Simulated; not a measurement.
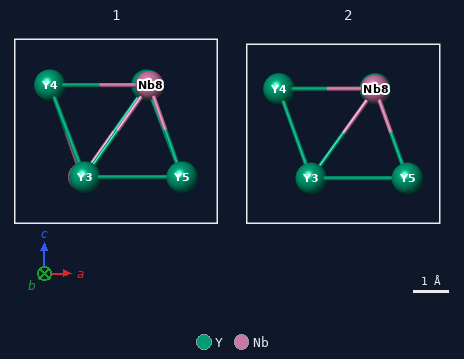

Two geometries of a crystal of Y3Nb (built on the Ni3Sn (D0_19)_194 type) (coarse preliminary run), drawn at one scale. One is the start of a relaxation, the other its converged end. The picture is a ball-and-stick view of the cell of the calculation, seen along the b axis.

These are results of DFT PBE, scalar-relativistic, plane waves, PAW, not measurements. Set-up: plane-wave cutoff 420 eV; k-point mesh 3 × 3 × 4; occupations gaussian; smearing width 0.1 eV; no spin polarisation; cell and atoms relaxed; force threshold 0.04 eV/Å; at most 70 steps.

**Which one is relaxed?**

Structure 1 is the relaxed one. Case: Ni3Sn (D0_19) type (P6_3/mmc, No. 194). After 3 accepted moves (4 points after the start) the energy has fallen by 90.7 meV per atom. The largest force component goes from 0.67 to 0.0054 eV/Å. The pressure goes from 8.25 to 0.04 GPa. At 1 point the geometry stayed and the basis and grid were re-selected for the new cell (energy shift of 0.1 meV per atom at most each time). The largest moves relative to the cell, 0.076 Å, are those of Y atoms. Nb stays in place. The volume changes by +13.2 %, with a = b 6.544 → 6.865 Å (+4.9 %), c 5.252 → 5.400 Å (+2.8 %). Some distances before and after: Y–Y 3.278 → 3.571 Å, Nb–Y 3.272 → 3.434 Å, Y–Y 3.237 → 3.397 Å, Nb–Y 3.233 → 3.303 Å. The space group stays P6_3/mmc (No. 194). Cost: 19 s on 1 thread of Intel(R) Xeon(R) 6975P-C (Granite Rapids), with other jobs on the host, peak memory 0.53 GiB.
